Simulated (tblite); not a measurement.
# C2H5ClSi (SMILES C=C([SiH3])Cl) at GFN2-xTB

What is the energy change on altering one bond length of C2H5ClSi at GFN2-xTB? 

Program for the calculation: tblite 0.8.0.

24 further runs of the same task are left out: 24 set aside as unsound or not needed.

### Step 1. The structure to begin with

The species is C2H5ClSi (9 atoms), meant as a singlet with charge 0. SMILES: `C=C([SiH3])Cl`. Geometry: optimised at GFN2-xTB.

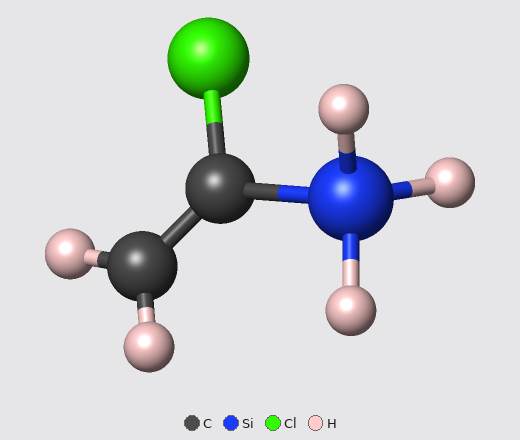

The structure, seen from a chosen angle (carbon dark grey, silicon blue, chlorine green, hydrogen pink).

### Step 2. The harmonic vibrations at GFN2-xTB

geom.xyz reads:

```xyz
9

C     -0.713908     1.310682    -0.529391
C     -0.216332     0.087303    -0.586927
Si     0.621176    -0.893121     0.800603
Cl    -0.303096    -0.795712    -2.084282
H     -1.178092     1.801320    -1.369802
H     -0.664903     1.864447     0.392148
H      1.977123    -1.219067     0.361833
H     -0.159084    -2.109461     1.022507
H      0.637107    -0.046411     1.993312
```

run.py reads:

```python
import json
import numpy as np
from tblite.interface import Calculator
from tblite.interface import symbols_to_numbers
from ase.data import atomic_masses

symbols = list(map(str, np.loadtxt("geom.xyz", skiprows=2, usecols=0, dtype=str, ndmin=1)))
numbers = np.array(symbols_to_numbers(symbols))
positions = np.loadtxt("geom.xyz", skiprows=2, usecols=(1, 2, 3), ndmin=2) / 0.52917721

tb = Calculator("GFN2-xTB", numbers, positions, charge=0, uhf=0)
tb.set("verbosity", 0)
tb.set("accuracy", 0.01)
result = tb.singlepoint()
h = 0.005  # bohr
n = positions.size
H, D = np.zeros((n, n)), np.zeros((n, 3))
for a in range(n):
    g, d = [], []
    for sign in (1, -1):
        x = positions.ravel().copy()
        x[a] += sign * h
        tb.update(x.reshape(-1, 3))
        y = tb.singlepoint()
        g.append(y.get('gradient').ravel())
        d.append(y.get('dipole'))
    H[a], D[a] = (g[0] - g[1]) / (2 * h), (d[0] - d[1]) / (2 * h)
mass = np.repeat(atomic_masses[numbers], 3)
H = (H + H.T) / 2 / np.sqrt(np.outer(mass, mass))
# project out translations and rotations
com = positions - atomic_masses[numbers] @ positions / atomic_masses[numbers].sum()
T = [np.tile(v, len(numbers)) for v in np.eye(3)] + [np.cross(com, v).ravel() for v in np.eye(3)]
U, sv, _ = np.linalg.svd((np.array(T) * np.sqrt(mass)).T)
Q = U[:, (sv > 1e-3 * sv.max()).sum():]
w, V = np.linalg.eigh(Q.T @ H @ Q)
freq = np.sign(w) * np.sqrt(np.abs(w)) * 5140.487
inten = (((Q @ V).T / np.sqrt(mass)) @ D) ** 2
inten = inten.sum(axis=1) * 974.88
print(f"E = {result.get('energy'):.8f} Eh, max gradient {np.abs(result.get('gradient')).max():.2e} Eh/bohr")
print("mode   frequency/cm^-1   IR/(km/mol)")
for i, (v, s) in enumerate(zip(freq, inten), 1):
    print(f"{i:4d} {v:14.2f} {s:14.3f}")
zpe = freq[freq > 0].sum() / 2 / 219474.63
print(f"imaginary modes: {(freq < -10).sum()}, zero-point energy {zpe:.6f} Eh = {zpe * 627.5095:.4f} kcal/mol")
out = {k: np.asarray(result.get(k)).tolist() for k in ("energy", "gradient", "charges", "dipole", "orbital-energies", "orbital-occupations")}
out.update(symbols=symbols, positions=(positions * 0.529177210903).tolist(), frequencies=freq.tolist(), intensities=inten.tolist(), zpe=zpe)
json.dump(out, open("results.json", "w"))
```

The run is started by

```sh
$ python run.py
```

The log of the run:

```text
E = -13.07420468 Eh, max gradient 2.82e-05 Eh/bohr
mode   frequency/cm^-1   IR/(km/mol)
   1          90.28          0.198
   2         177.21          0.380
   3         305.62          0.061
   4         328.79          8.087
   5         514.76         24.454
   6         567.35         72.254
   7         572.63         26.521
   8         687.05          1.019
   9         759.26        143.980
  10         768.71         67.537
  11         776.76        274.654
  12         782.73        299.006
  13         892.34         35.455
  14        1074.99         16.633
  15        1383.25          7.449
  16        1655.45         18.818
  17        2269.47        289.836
  18        2277.09        313.604
  19        2279.71        167.071
  20        3089.35          6.577
  21        3123.23         23.015
imaginary modes: 0, zero-point energy 0.055533 Eh = 34.8473 kcal/mol
```

Run time: 1.3 s. Hardware: 1 thread of Intel Xeon at 2.50GHz (Skylake/Cascade Lake), shared host.

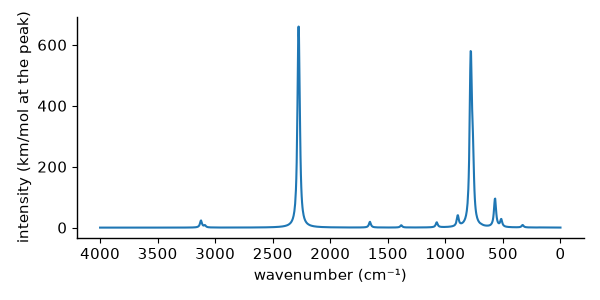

Harmonic infrared spectrum, unscaled, lines broadened by 10 cm⁻¹.

### Step 3. The distorted shape: energy and forces at GFN2-xTB

input.xyz reads:

```xyz
9

C     -0.720575     0.888233    -1.127164
C     -0.223225    -0.335417    -1.184514
Si     0.614245    -1.314207     0.204146
Cl    -0.309335    -1.220487    -2.680374
H     -1.185935     1.380473    -1.965234
H     -0.671365     1.438583    -0.203984
H      1.968865    -1.642277    -0.236534
H     -0.165855    -2.530877     0.425626
H      0.635770    -0.046020     1.994240
```

xtb_job.py reads:

```python
"""GFN2-xTB energy and gradient"""
import json
import numpy as np
from tblite.interface import Calculator
from tblite.interface import symbols_to_numbers

symbols = list(map(str, np.loadtxt("input.xyz", skiprows=2, usecols=0, dtype=str, ndmin=1)))
numbers = np.array(symbols_to_numbers(symbols))
positions = np.loadtxt("input.xyz", skiprows=2, usecols=(1, 2, 3), ndmin=2) / 0.52917721

calculator = Calculator("GFN2-xTB", numbers, positions, charge=0, uhf=0)
calculator.set("accuracy", 0.1)
calculator.add("spin-polarization", 1.0)
res = calculator.singlepoint()

print(f"E(total): {res.get('energy') * 2625.4996:.8f} kJ/mol")
eps = np.atleast_2d(res.get("orbital-energies")) * 27.211386
occ = np.atleast_2d(res.get("orbital-occupations"))
filled = occ.sum(axis=0) if eps.shape[0] == 1 else occ[0]
homo = np.nonzero(filled > 0.5)[0].max()
print(f"HOMO {eps[0, homo]:.4f} eV")
if homo + 1 < eps.shape[1]:
    print(f"LUMO {eps[0, homo + 1]:.4f} eV, gap {eps[0, homo + 1] - eps[0, homo]:.4f} eV")
mu = res.get("dipole") * 2.541746
print(f"|mu|: {np.linalg.norm(mu):.4f} D, components " + " ".join(f"{c:.4f}" for c in mu))
q = res.get("charges")
g = res.get("gradient")
print("atom     charge      dE/dx        dE/dy        dE/dz   (Eh/bohr)")
for i, s in enumerate(symbols):
    print(f"{s:<2}{i + 1:<3} {q[i]:9.4f} {g[i, 0]:12.7f} {g[i, 1]:12.7f} {g[i, 2]:12.7f}")
print(f"gradient norm {np.linalg.norm(g):.6f} Eh/bohr")
out = {k: np.asarray(res.get(k)).tolist() for k in ("energy", "gradient", "charges", "dipole", "orbital-energies", "orbital-occupations")}
out.update(symbols=symbols, positions=(positions * 0.529177210903).tolist())
json.dump(out, open("results.json", "w"))
```

The run is started by

```sh
$ python xtb_job.py
```

The log of the run:

```text
------------------------------------------------------------
  cycle        total energy    energy error   density error
------------------------------------------------------------
      1     -12.86824498468  -1.2993687E+01   1.7215224E-01
      2     -12.99012645933  -1.2188147E-01   1.0709614E-01
      3     -13.00807621581  -1.7949756E-02   7.0036591E-02
      4     -12.99940915201   8.6670638E-03   4.9232332E-02
      5     -13.01557405326  -1.6164901E-02   1.6337761E-02
      6     -13.01614320300  -5.6914974E-04   1.1772235E-02
      7     -13.01712126401  -9.7806101E-04   4.5875655E-03
      8     -13.01711799719   3.2668168E-06   2.4987947E-03
      9     -13.01715037268  -3.2375485E-05   1.5300506E-03
     10     -13.01716788935  -1.7516677E-05   6.7131769E-04
     11     -13.01717139825  -3.5088952E-06   3.3309840E-04
     12     -13.01717174100  -3.4274656E-07   9.3075563E-05
     13     -13.01717178514  -4.4147038E-08   4.5828363E-05
     14     -13.01717179300  -7.8558848E-09   2.0976824E-05
     15     -13.01717179017   2.8325449E-09   2.6076643E-05
     16     -13.01717179556  -5.3947247E-09   1.0165065E-05
     17     -13.01717179627  -7.1031536E-10   2.6411089E-06
     18     -13.01717179633  -5.5566218E-11   1.6948026E-07
------------------------------------------------------------

 total:                                   0.053 sec
E(total): -34176.57934439 kJ/mol
HOMO -10.5693 eV
LUMO -7.0937 eV, gap 3.4756 eV
|mu|: 0.5846 D, components 0.0773 -0.4545 -0.3595
atom     charge      dE/dx        dE/dy        dE/dz   (Eh/bohr)
C 1     -0.0944    0.0000105   -0.0001348   -0.0008058
C 2     -0.0150    0.0001599   -0.0043393   -0.0052950
Si3      0.4815    0.0004756   -0.0241528   -0.0318300
Cl4     -0.1909   -0.0008902    0.0020460   -0.0000298
H 5      0.0598    0.0001221   -0.0000133    0.0005683
H 6      0.0613   -0.0002816    0.0004110   -0.0000329
H 7     -0.0487   -0.0006255   -0.0023233   -0.0031458
H 8     -0.0490    0.0002673   -0.0020084   -0.0033823
H 9     -0.2047    0.0007618    0.0305151    0.0439534
gradient norm 0.067415 Eh/bohr
```

It took 0.67 s on 1 thread of Intel Xeon at 2.50GHz (Skylake/Cascade Lake), shared host.

### Step 4. Outcome

At GFN2-xTB:

| quantity | value |
| --- | --- |
| first shape: total energy | -13.07420 Eh |
| first shape: dipole moment | 1.61 D |
| first shape: HOMO energy | -10.84 eV |
| first shape: LUMO energy | -6.61 eV |
| first shape: HOMO–LUMO gap | 4.23 eV |
| first shape: largest force on an atom | 0.002 eV/Å |
| first shape: lowest harmonic wavenumber | 90 cm⁻¹ |
| first shape: highest harmonic wavenumber | 3123 cm⁻¹ |
| first shape: zero-point energy | 145.8 kJ/mol |
| distorted shape: total energy | -13.01717 Eh |
| distorted shape: dipole moment | 0.58 D |
| distorted shape: HOMO energy | -10.57 eV |
| distorted shape: LUMO energy | -7.09 eV |
| distorted shape: HOMO–LUMO gap | 3.48 eV |
| distorted shape: largest force on an atom | 2.752 eV/Å |
| energy change with the Si3–H9 bond stretched from 1.463 to 2.194 Å | 1.552 eV |

**Reading.** With the Si3–H9 bond stretched from 1.463 to 2.194 Å the energy rises by 1.55 eV (150 kJ/mol). All 21 modes (first shape) are real, so the shape is a minimum at this level. Mulliken charges (first shape) run from -0.20 on Cl4 to +0.45 on Si3. Mulliken charges (distorted shape) run from -0.20 on H9 to +0.48 on Si3.
